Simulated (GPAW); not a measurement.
# MgNH2F (SMILES [NH2][Mg][F]): levels of theory compared

Wanted: a comparison of 3 runs (PBE/real-space grid, PBE/dzp, WC/dzp) of MgNH2F. The job is set up through an ASE script.

The calculation is run with GPAW 26.7.0.

4 further runs of the same task are left out: 1 that didn't finish, 3 set aside as unsound or not needed.

## Step 1: The structure to begin with

MgNH2F has 5 atoms, charge 0, and is taken as a singlet. SMILES: `[NH2][Mg][F]`. Geometry: relaxed at PBE0-D4/def2-TZVP.

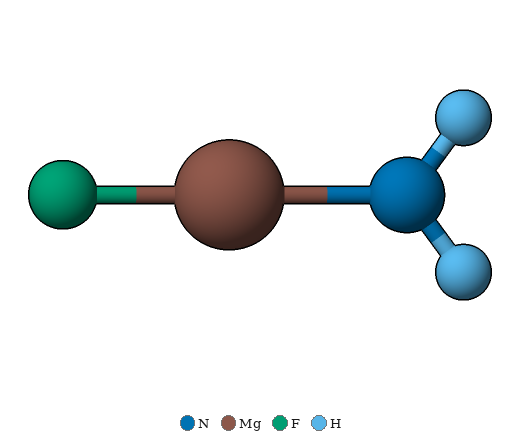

Viewed from a chosen angle; nitrogen blue, magnesium brown, fluorine teal, hydrogen blue.

## Step 2: The charge distribution at PBE/real-space grid (scalar-relativistic datasets) (run 1)

Contents of sp.py:

```python
import numpy as np
from ase import Atoms
from ase.units import Debye
from gpaw import GPAW

molecule = Atoms(['N', 'Mg', 'F', 'H', 'H'],
    positions=[[ -0.550500,   0.605900,  -0.218900],
               [  0.668100,  -0.744500,   0.240100],
               [  1.808300,  -2.007900,   0.669400],
               [ -0.549300,   1.554100,   0.125000],
               [ -1.326800,   0.518800,  -0.857000]])
molecule.center(vacuum=5.5)

dft = GPAW(mode='fd', h=0.18, xc='PBE', maxiter=150, txt='-')
molecule.calc = dft

energy = molecule.get_potential_energy()
print(f'Energy = {energy:.5f} eV')
forces = molecule.get_forces()
print('Forces (eV/Ang)')
for symbol, f in zip(molecule.symbols, forces):
    print(f'{symbol:2} {f[0]:9.4f} {f[1]:9.4f} {f[2]:9.4f}')
dipole = molecule.get_dipole_moment() / Debye
print(f'Dipole                  {np.linalg.norm(dipole):.3f} D')
homo, lumo = dft.get_homo_lumo()
print(f'HOMO = {homo:.3f} eV')
print(f'LUMO = {lumo:.3f} eV')
print(f'Gap                     {lumo - homo:.3f} eV')
```

The run is started by

```bash
$ python3 -u sp.py | tee sp.out
```

Standard output:

```text
[...]
Number of symmetries: 1
[...]
  Number of IBZ points: 1
[...]
Spin-components: 1 (collinear spins)
Bands:           18
[...]
  Valence electrons: 24.0
[...]
  Grid points: [80 80 68]
  Charge: 0.0  # |e|
[...]
    cutoffs:
[...]
occupation numbers:
  # Zero width
[...]
xc functional:
  name: PBE with 2 nearest neighbor stencil
[...]
|iter     |     time |      energy | eigst |  dens |
[...]
|iter:   1| 00:00:05 |  -28.587861 | +0.87 |       |
[...]
|iter:  14| 00:00:35 |  -22.857284c| -7.76c| -5.71c|
Converged in 14 steps
[...]
Energy contributions relative to reference atoms: (reference = -9670.427503)
Energy contributions:
  Kinetic:          23.289217
  Coulomb:         -23.358766
  Zero:              0.613956
  External:          0.000000
  Xc:              -23.401691
  Entropy:           0.000000
  Spinorbit:         0.000000
  ----------------------------
  Free energy:     -22.857284
  Extrapolated:    -22.857284
dipole moment: (-0.276091, 0.306153, -0.103994)  # |e|*Ang
Fermi level: -3.638
Eigenvalues  # (at kpt = [0.000, 0.000, 0.000])
| band index |      eig [eV] | occ [0-2] |
|------------|---------------|-----------|
|          0 |       -80.112 |     2.000 |
|        ... |               |           |
|          4 |       -26.555 |     2.000 |
|          5 |       -19.604 |     2.000 |
|          6 |       -10.899 |     2.000 |
|          7 |        -8.859 |     2.000 |
|          8 |        -8.181 |     2.000 |
|          9 |        -7.956 |     2.000 |
|         10 |        -7.946 |     2.000 |
|         11 |        -5.296 |     2.000 |
|         12 |        -1.979 |     0.000 |
|         13 |        -0.427 |     0.000 |
[...]
Gap: 3.317 eV
Transition (v -> c):
[...]
Forces (eV/Ang)
N     0.1405   -0.0943    0.0217
Mg   -0.0662    0.0621   -0.0235
F     0.2118   -0.0976    0.1921
H    -0.0079    0.3390    0.1111
H    -0.2818   -0.0180   -0.2269
Dipole                  2.042 D
HOMO = -5.296 eV
LUMO = -1.979 eV
Gap                     3.317 eV
```

Wall time 36 s (1 thread of Intel Xeon 6975P-C (Granite Rapids), shared host); peak memory 1.2 GiB.

## Step 3: The charge distribution at PBE/dzp (scalar-relativistic datasets) (run 2)

Contents of FH2MgN.py:

```python
import numpy as np
from ase import Atoms
from ase.units import Bohr, Debye
from gpaw import GPAW

# Structure
positions_bohr = np.array(
              [[ -1.040294,   1.144985,  -0.413661],
               [  1.262526,  -1.406901,   0.453723],
               [  3.417192,  -3.794381,   1.264983],
               [ -1.038027,   2.936823,   0.236216],
               [ -2.507289,   0.980390,  -1.619495]])
atoms = Atoms(["N", "Mg", "F", "H", "H"], positions=positions_bohr * Bohr)
atoms.center(vacuum=5.5)

# Ground state
gpaw_calc = GPAW(mode="lcao", basis="dzp", h=0.18, xc="PBE", maxiter=150, txt="-")
atoms.calc = gpaw_calc

energy = atoms.get_potential_energy()
print(f"Energy: {energy:.5f} eV")
forces = atoms.get_forces()
print("Forces (eV/Ang)")
for symbol, f in zip(atoms.symbols, forces):
    print(f'{symbol:2} {f[0]:9.4f} {f[1]:9.4f} {f[2]:9.4f}')
dipole = atoms.get_dipole_moment() / Debye
print(f"Dipole                  {np.linalg.norm(dipole):.3f} D")
homo, lumo = gpaw_calc.get_homo_lumo()
print(f"HOMO                    {homo:.3f} eV")
print(f"LUMO: {lumo:.3f} eV")
print(f"Gap = {lumo - homo:.3f} eV")
```

The run is started by

```bash
$ python FH2MgN.py > FH2MgN.log
```

Standard output:

```text
[...]
Number of symmetries: 1
[...]
  Number of IBZ points: 1
[...]
basis functions: 55
Spin-components: 1 (collinear spins)
Bands:           18
[...]
  Valence electrons: 24.0
[...]
  Grid points: [80 80 68]
  Charge: 0.0  # |e|
[...]
    cutoffs:
[...]
occupation numbers:
  # Zero width
[...]
xc functional:
  name: PBE with 2 nearest neighbor stencil
[...]
|iter     |     time |      energy | eigst |  dens |
[...]
|iter:   1| 00:00:08 |  -24.182027 |      c|       |
[...]
|iter:  10| 00:00:16 |  -20.548369c|      c| -4.59c|
Converged in 10 steps
[...]
Energy contributions relative to reference atoms: (reference = -9670.427503)
Energy contributions:
  Kinetic:          30.983671
  Coulomb:         -27.661909
  Zero:              0.518861
  External:          0.000000
  Xc:              -24.388992
  Entropy:           0.000000
  Spinorbit:         0.000000
  ----------------------------
  Free energy:     -20.548369
  Extrapolated:    -20.548369
dipole moment: (-0.274500, 0.304364, -0.103528)  # |e|*Ang
Fermi level: -3.175
Eigenvalues  # (at kpt = [0.000, 0.000, 0.000])
| band index |      eig [eV] | occ [0-2] |
|------------|---------------|-----------|
|          0 |       -80.007 |     2.000 |
|        ... |               |           |
|          4 |       -26.093 |     2.000 |
|          5 |       -19.454 |     2.000 |
|          6 |       -10.728 |     2.000 |
|          7 |        -8.594 |     2.000 |
|          8 |        -7.866 |     2.000 |
|          9 |        -7.356 |     2.000 |
|         10 |        -7.341 |     2.000 |
|         11 |        -4.938 |     2.000 |
|         12 |        -1.411 |     0.000 |
|         13 |        -0.265 |     0.000 |
[...]
Gap: 3.527 eV
Transition (v -> c):
[...]
Forces (eV/Ang)
N     0.6936   -0.7196    0.2818
Mg   -0.0964    0.1060   -0.0337
F     0.2248   -0.2305    0.1104
H    -0.0128    1.0156    0.3635
H    -0.8194   -0.0767   -0.6809
Dipole                  2.030 D
HOMO                    -4.938 eV
LUMO: -1.411 eV
Gap = 3.527 eV
```

Run time: 17 s. Hardware: 1 thread of Intel Xeon 6975P-C (Granite Rapids), shared host; peak memory 0.97 GiB.

## Step 4: The solvation energy at WC/dzp (scalar-relativistic datasets, Held-Walter continuum water) (run 3)

Contents of gs.xyz:

```xyz
5

N     -0.550500     0.605900    -0.218900
Mg     0.668100    -0.744500     0.240100
F      1.808300    -2.007900     0.669400
H     -0.549300     1.554100     0.125000
H     -1.326800     0.518800    -0.857000
```

Contents of solv.py:

```python
import numpy as np
from ase.io import read
from ase.units import Debye, kcal, mol
from gpaw import GPAW, setup_paths
from gpaw.atom.configurations import parameters
from gpaw.atom.generator import Generator
from gpaw.solvation import SolvationGPAW, get_HW14_water_kwargs

atoms = read('gs.xyz')
atoms.center(vacuum=5.0)

for symbol in ['F', 'H', 'Mg', 'N']:
    Generator(symbol, xcname='WC', scalarrel=True, nofiles=True, txt=None).run(**parameters[symbol])
setup_paths.insert(0, '.')

dft = GPAW(mode='lcao',
           basis='dzp',
           h=0.2,
           xc='WC',
           maxiter=100,
           legacy_gpaw=True,
           txt='-')
atoms.calc = dft
e_gas = atoms.get_potential_energy()
mu_gas = np.linalg.norm(atoms.get_dipole_moment()) / Debye

solvent = get_HW14_water_kwargs()
dft = SolvationGPAW(mode='lcao',
                    basis='dzp',
                    h=0.2,
                    xc='WC',
                    maxiter=100,
                    txt='-',
                    **solvent)
atoms.calc = dft
e_sol = atoms.get_potential_energy()
mu_sol = np.linalg.norm(atoms.get_dipole_moment()) / Debye
dg = (e_sol - e_gas) / (kcal / mol)
print(f'Solvation free energy   {dg:.2f} kcal/mol')
print(f'Dipole {mu_gas:.3f} D in gas, {mu_sol:.3f} D in solution')
```

The run is started by

```bash
$ python solv.py > solv.log
```

Standard output:

```text
[...]
    cutoffs:
[...]
  Total Charge: 0.000000
[...]
Number of atoms: 5
[...]
Number of bands in calculation: 18
Number of valence electrons: 24
[...]
iter:   1 hh:mm:ss   -24.344051        c
[...]
Converged after 10 iterations.
Dipole moment: (-0.279209, 0.309515, -0.105266) |e|*Ang
[...]
Fermi level: -3.09051
[...]
      Finite-difference x-derivative with O(h^6) error (6 points)
      Finite-difference y-derivative with O(h^6) error (6 points)
      Finite-difference z-derivative with O(h^6) error (6 points)
    Max iterations: 1000
[...]
iter:  10 hh:mm:ss   -21.819230c       c -4.59c
Converged after 10 iterations.
Dipole moment: (-0.278651, 0.309087, -0.105415) |e|*Ang
Energy contributions relative to reference atoms: (reference = -9657.814220)
Kinetic:        +30.550865
Potential:      -27.800625
External:        +0.000000
XC:             -25.585005
Entropy (-ST):   +0.000000
Local:           +0.905241
Interactions
 surf:           +0.110294
--------------------------
Free energy:    -21.819230
Extrapolated:   -21.819230
Solvation cavity surface area: 96.03837
[...]
 Band  Eigenvalues  Occupancy
    0    -78.93654    2.00000
    1    -45.97884    2.00000
    2    -45.95170    2.00000
    3    -45.80382    2.00000
    4    -26.00628    2.00000
    5    -18.95439    2.00000
    6    -10.21120    2.00000
    7     -8.32471    2.00000
    8     -7.57091    2.00000
    9     -7.43236    2.00000
   10     -7.42986    2.00000
   11     -4.66950    2.00000
   12     -0.12918    0.00000
   13      0.82112    0.00000
[...]
Fermi level: -2.39934
Gap: 4.540 eV
Transition (v -> c):
  (s=0, k=0, n=11, [0.00, 0.00, 0.00]) -> (s=0, k=0, n=12, [0.00, 0.00, 0.00])
No difference between direct/indirect transitions
Solvation free energy   -23.91 kcal/mol
Dipole 2.065 D in gas, 2.062 D in solution
```

Wall time 49 s (1 thread of Intel Xeon 6975P-C (Granite Rapids), shared host); peak memory 0.79 GiB.

## Step 5: All runs side by side

| run | level | mode | task | energy (Eh) | dipole moment (D) | HOMO energy (eV) | LUMO energy (eV) | wall time |
| --- | --- | --- | --- | --- | --- | --- | --- | --- |
| 1 | PBE/real-space grid (scalar-relativistic datasets) | fd | properties | -356.221646 | 2.04 | -5.30 | -1.98 | 36 s |
| 2 | PBE/dzp (scalar-relativistic datasets) | lcao | properties | -356.136795 | 2.03 | -4.94 | -1.41 | 17 s |
| 3 | WC/dzp (scalar-relativistic datasets, Held-Walter continuum water) | lcao | solvation | -355.719968 | 2.06 | -4.67 | -0.13 | 49 s |

## Step 6: Outcome

| quantity | value |
| --- | --- |
| run 3: energy as printed (from the program's reference atoms) | -21.8192 eV |
| run 3: dipole moment | 2.06 D |
| run 3: HOMO energy | -4.67 eV |
| run 3: LUMO energy | -0.13 eV |
| run 3: HOMO–LUMO gap | 4.54 eV |

What this shows: The dipole moment (its size) runs from 2.03 D (PBE/dzp) to 2.06 D (WC/dzp). The two ends differ in method and solvent. The HOMO–LUMO gap runs from 3.32 eV (PBE/real-space grid) to 4.54 eV (WC/dzp). The two ends differ in method and basis and solvent. Totals of different functionals can't be ranked against each other. All runs together took 1.7 min, the longest 49 s.
